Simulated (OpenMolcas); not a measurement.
Single-point calculation of B2 (part 1 of 2)

The run: single-point calculation of B2, multiplicity 3. Method and program: ROMP2/3-21G, ROHF (OpenMolcas 26.06).

A bond length was changed on purpose from its optimised value.

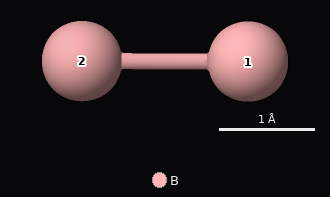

**Figure 1.** The structure (ball-and-stick view, seen on its broad side; atoms are numbered from 1 in the order of the input). Bond lengths as drawn: B–B 1.76 Å.

### Input
```
&GATEWAY
 BasLib = $CurrDir
 Coord = geom.xyz
 Basis = 3-21G
 Group = NoSym

&SEWARD

&SCF
 UHF
 Spin = 3
 Thresholds = 1e-10 1e-07 1e-07 1e-05
 PrOrbitals = 1 1

&RASSCF
 FileOrb = $Project.UnaOrb
 Spin = 3
 Nactel = 2 0 0
 Inactive = 4
 Ras2 = 2
 OutOrbitals = Canonical
 OrbListing = Nothing

&CASPT2
 IPEA = 0.0
 Frozen = 2
```

### File geom.xyz
```
2

B      0.000000     0.000000    -0.351280
B      0.000000     0.000000     1.405120
```

Run as:
```bash
export MOLCAS_MEM=1860
pymolcas calc.input > calc.log
```

### Output
```
--- Start Module: gateway ---

                                              &GATEWAY

                       available to each process: 1.9 GB of memory, 1 thread

 Basis Set     1 Label: B.3-21G
 Basis set is read from library:.
 basistype.tbl is not found

++    Symmetry information:
      ---------------------

                    Character Table for C1

                             E
                    a        1  x, y, xy, Rz, z, xz, Ry, yz, Rx, I
--

++    Basis set information:
      ----------------------

      Basis set label: B.3-21G.........

      Electronic valence basis set:
      ------------------
      Associated Effective Charge   5.000000 au
      Associated Actual Charge      5.000000 au
      Nuclear Model: Point charge

      Shell  nPrim  nBasis  Cartesian Spherical Contaminant
         s       6       3        X
         p       3       2        X
--

++    Molecular structure info:
      -------------------------

                    ************************************************
                    **** Cartesian Coordinates / bohr, angstrom ****
                    ************************************************

     Center  Label                x              y              z                     x              y              z
        1      B1               0.000000       0.000000      -0.663823              0.000000       0.000000      -0.351280
        2      B2               0.000000       0.000000       2.655292              0.000000       0.000000       1.405120
--

            Nuclear Potential Energy              7.53212837 au

--- Stop Module: gateway /rc=_RC_ALL_IS_WELL_ ---

--- Start Module: seward ---

                                              &SEWARD

                       available to each process: 1.9 GB of memory, 1 thread

               SEWARD will generate:
                  Multipole Moment integrals up to order  2
                  Kinetic Energy integrals
                  Nuclear Attraction integrals (point charge)
                  One-Electron Hamiltonian integrals
                  Velocity integrals
                  Orbital angular momentum around (  0.0000   0.0000   0.9957 )
                  Velocity quadrupole around (  0.0000   0.0000   0.9957 )
                  Two-Electron Repulsion integrals

                   Integrals are discarded if absolute value <: 1.00E-14
                   Integral cutoff threshold is set to       <: 1.00E-16

            Nuclear Potential Energy              7.53212837 au

      Basis set specifications :
      Symmetry species         a
      Basis functions           18

--- Stop Module: seward /rc=_RC_ALL_IS_WELL_ ---

--- Start Module: scf ---

                                                &SCF

                       available to each process: 1.9 GB of memory, 1 thread

++    Input section:
      --------------

      Header of the integral files:

      Cartesian coordinates in angstrom:
      -----------------------------------------------------
      No.  Label        X            Y            Z
      -----------------------------------------------------
       1   B1         0.00000000   0.00000000  -0.35128000
       2   B2         0.00000000   0.00000000   1.40512000
      -----------------------------------------------------
      Nuclear repulsion energy =    7.53212837
--

++    Orbital specifications:
      -----------------------

      Symmetry species               1
                                     a
      Frozen orbitals                0
      Start temperature = 0.500
      End temperature   = 0.010
      Temperature Factor= 0.460
      Deleted orbitals               0
      Total number of orbitals      18
      Number of basis functions     18
--

      Molecular charge                           0.000

++    Optimization specifications:
      ----------------------------

      SCF Algorithm: Conventional USCF
      D(i)-D(i-1) density differences are used
      Number of density matrices in core                 5
      Maximum number of NDDO SCF iterations            400
      Maximum number of HF SCF iterations              400
      Threshold for SCF energy change             1.00E-10
      Threshold for density matrix                1.00E-07
      Threshold for Fock matrix                   1.00E-07
      Threshold for linear dependence             1.00E-09
      Threshold at which DIIS is turned on        1.50E-01
      Maximum depth in the DIIS procedure                5
      Maximum depth in the BFGS Hessian update          30
      Threshold at which QNR/C2DIIS is turned on  7.50E-02
      Threshold for Norm(delta) (QNR/C2DIIS)      1.00E-05
      All orbitals punched on: UHFORB
--

      Input vectors read from INPORB
      Orbital file label: *Guess orbitals

++ Convergence information
                               UHF SCF        iterations: Energy and convergence statistics

Iter     Tot. SCF        One-elec.       Two-elec.     Energy      Max Dij or  Max Fij      DNorm      TNorm      AccCon     Time
         Energy          Energy          Energy        Change      Delta Norm                                                in Sec.
   1   -47.361503332   -78.951776762    24.058145063   0.00E+00    7.55E-02*   2.60E-01*    3.97E+00   2.01E+01   None         0.
   2   -47.629098844   -77.728596554    22.567369343  -2.68E-01*   4.82E-02*   4.20E-02*    4.48E+00   1.95E+01   EDIIS        0.
   3   -48.353578017   -79.054368742    23.168662358  -7.24E-01*   4.38E-02*   4.26E-02*    4.35E+00   1.97E+01   EDIIS        0.
   4   -48.605646230   -79.083962183    22.946187586  -2.52E-01*   4.02E-02*   1.74E-02*    9.47E-01   1.96E+01   EDIIS        0.
   5   -48.724642262   -79.198271070    22.941500441  -1.19E-01*   7.48E-02*   2.51E-02*    8.84E-01   1.97E+01   EDIIS        0.
   6   -48.744854052   -79.241584252    22.964601834  -2.02E-02*   4.01E-02*   1.35E-02*    4.75E-01   1.97E+01   EDIIS        0.
   7   -48.745771239   -79.247384000    22.969484395  -9.17E-04*   1.83E-02*   6.14E-03*    2.78E-01   1.97E+01   EDIIS        0.
   8   -48.745952491   -79.249994993    22.971914134  -1.81E-04*   8.47E-03*   2.85E-03*    1.27E-01   1.97E+01   EDIIS        0.
   9   -48.745990443   -79.250685386    22.972566576  -3.80E-05*   3.98E-03*   1.34E-03*    5.90E-02   1.97E+01   EDIIS        0.
  10   -48.745998590   -79.250852961    22.972726004  -8.15E-06*   1.89E-03*   6.34E-04*    2.77E-02   1.97E+01   EDIIS        0.
  11   -48.746000375   -79.250875603    22.972746862  -1.78E-06*   8.96E-04*   3.01E-04*    1.31E-02   1.97E+01   EDIIS        0.
  12   -48.751632446   -79.250870605    22.967109792  -5.63E-03*   1.08E-02*   7.09E-03*    1.76E-01   1.97E+01   EDIIS        0.
  13   -48.821510759   -79.266713256    22.913074130  -6.99E-02*   4.35E-02*   2.03E-02*    4.69E-01   1.97E+01   EDIIS        0.
  14   -48.822094628   -79.303318522    22.949095527  -5.84E-04*   1.36E-02*   6.34E-03*    5.29E-02   1.97E+01   EDIIS        0.

       Fermi aufbau procedure completed!
      nOcc(alpha)=    6
      nOcc(beta) =    4

  15   -48.822164960   -79.305983814    22.951690487  -7.03E-05*   5.10E-04*   3.67E-03*    2.04E-02   1.97E+01   c2DIIS       0.
  16   -48.822176787   -79.306989183    22.952684030  -1.18E-05*   4.91E-04*   1.15E-04*    3.34E-03   1.97E+01   QNRc2DIIS    0.
  17   -48.822176870   -79.306919316    22.952614079  -8.32E-08*   4.83E-04*   4.73E-05*    1.61E-03   1.97E+01   QNRc2DIIS    0.
  18   -48.822176896   -79.306873676    22.952568413  -2.65E-08*   5.41E-05*   7.98E-06*    1.68E-03   1.97E+01   QNRc2DIIS    0.
  19   -48.822176897   -79.306877243    22.952571980  -4.02E-10*   7.91E-06    1.06E-06*    1.72E-04   1.97E+01   QNRc2DIIS    0.
  20   -48.822176897   -79.306875602    22.952570339  -7.18E-12    9.49E-07    1.66E-07*    2.64E-05   1.97E+01   QNRc2DIIS    0.
  21   -48.822176897   -79.306875704    22.952570441  -1.71E-13    9.48E-08    1.76E-08     6.46E-06   1.97E+01   QNRc2DIIS    0.

       Convergence after  21 Iterations
--

 *****************************************************************************************************************************
 *                                             SCF/KS-DFT Program, Final results                                             *
 *                                                       Final Results                                                       *
 *****************************************************************************************************************************

::    Total SCF energy                                -48.8221768967
      One-electron energy                             -79.3068757044
      Two-electron energy                              22.9525704408
      Nuclear repulsion energy                          7.5321283669
      Kinetic energy (interpolated)                    48.7596085797
      Virial theorem                                    1.0012831997
      Total spin, S(S+1)                                2.0211566263
      Total spin, S                                     1.0070357084
      Max non-diagonal density matrix element           0.0000000598
      Max non-diagonal Fock matrix element              0.0000000070

      All orbitals with orbital energies smaller than  E(LUMO)+0.5 are printed

++    Molecular orbitals:
      -------------------

      Title: UHF orbitals (alpha)

      Molecular orbitals for symmetry species 1: a

          Orbital            1         2         3         4         5         6         7         8         9        10
          Energy           -7.6489   -7.6483   -0.7322   -0.4692   -0.3637   -0.3234   -0.0188    0.0801    0.1408    0.3166
          Occ. No.          1.0000    1.0000    1.0000    1.0000    1.0000    1.0000    0.0000    0.0000    0.0000    0.0000

--

      All orbitals with orbital energies smaller than  E(LUMO)+0.5 are printed

++    Molecular orbitals:
      -------------------

      Title: UHF orbitals (beta)

      Molecular orbitals for symmetry species 1: a

          Orbital            1         2         3         4         5         6         7         8         9        10
          Energy           -7.6369   -7.6356   -0.6333   -0.3102    0.0056    0.0336    0.0432    0.1656    0.1897    0.3609
          Occ. No.          1.0000    1.0000    1.0000    1.0000    0.0000    0.0000    0.0000    0.0000    0.0000    0.0000

--

++    Molecular charges:
      ------------------

      Mulliken charges per centre and basis function type
      ---------------------------------------------------

                            B1                      B2
                     alpha        beta       alpha        beta
      1s           1.8910      1.9135      1.8910      1.9135
      2px          0.0096      0.0000      0.0096      0.0000
      2pz          0.6090      0.0865      0.6090      0.0865
      2py          0.4904      0.0000      0.4904      0.0000
      Total        3.0000      2.0000      3.0000      2.0000
      Total              5.0000                  5.0000

      Charge           -0.0000                  0.0000

      Total electronic charge=   10.000000

      Total            charge=   -0.000000
--

++    Molecular orbitals:
      -------------------

      Title: Natural orbitals

      Molecular orbitals for symmetry species 1: a

          Orbital            1         2         3         4         5         6         7         8         9        10
          Energy           -7.6428   -7.5402   -0.7845   -0.3848   -0.1545   -0.1419    0.5276    0.6656    0.9366    0.7288
          Occ. No.          2.0000    2.0000    2.0000    1.9894    1.0000    1.0000    0.0106    0.0000    0.0000    0.0000

          Orbital           11        12        13        14        15        16        17        18
          Energy           -0.0066    0.1365    0.1532    0.6743    0.6406    0.6450    0.6954    0.6959
          Occ. No.          0.0000    0.0000    0.0000    0.0000    0.0000    0.0000    0.0000    0.0000

--

++    Molecular properties:
      ---------------------

      Charge (e):
                      =   -0.0000
      Dipole Moment (debye):
      Origin of the operator (angstrom)=    0.0000    0.0000    0.5269
                   X=  4.0912E-16               Y= -7.2235E-16               Z=  8.2407E-14           Total=  8.2411E-14
      Quadrupole Moment (debye*angstrom):
      Origin of the operator (angstrom)=    0.0000    0.0000    0.5269
                  XX= -1.1133E+01              XY= -4.5581E-01              XZ= -1.1443E-15              YY= -1.4328E+01
                  YZ=  1.8894E-15              ZZ= -1.8104E+01
      In traceless form (debye*angstrom)
                  XX=  5.0831E+00              XY= -6.8372E-01              XZ= -1.7165E-15              YY=  2.9083E-01
                  YZ=  2.8341E-15              ZZ= -5.3739E+00
--

--- Stop Module: scf /rc=_RC_ALL_IS_WELL_ ---

--- Start Module: rasscf ---

                                              &RASSCF

                       available to each process: 1.9 GB of memory, 1 thread

      Header of the ONEINT file:
      --------------------------

      OrdInt status: non-squared

      Cartesian coordinates in angstrom:
      -----------------------------------------------------
      No.  Label        X            Y            Z
      -----------------------------------------------------
       1   B1         0.00000000   0.00000000  -0.35128000
       2   B2         0.00000000   0.00000000   1.40512000
      -----------------------------------------------------
      Nuclear repulsion energy =    7.53212837

++    Wave function specifications:
      -----------------------------

      Number of closed shell electrons           8
      Number of electrons in active shells       2
      Max number of holes in RAS1 space          0
      Max nr of electrons in RAS3 space          0
      Number of inactive orbitals                4
      Number of active orbitals                  2
      Number of secondary orbitals              12
      Spin quantum number                      1.0
      State symmetry                             1
--

++    Orbital specifications:
      -----------------------
```

The OpenMolcas run behind this (2 atoms in its input) needed 2.6 s of wall time on one thread of Arm Neoverse V1. The host was shared, so the time is rough.
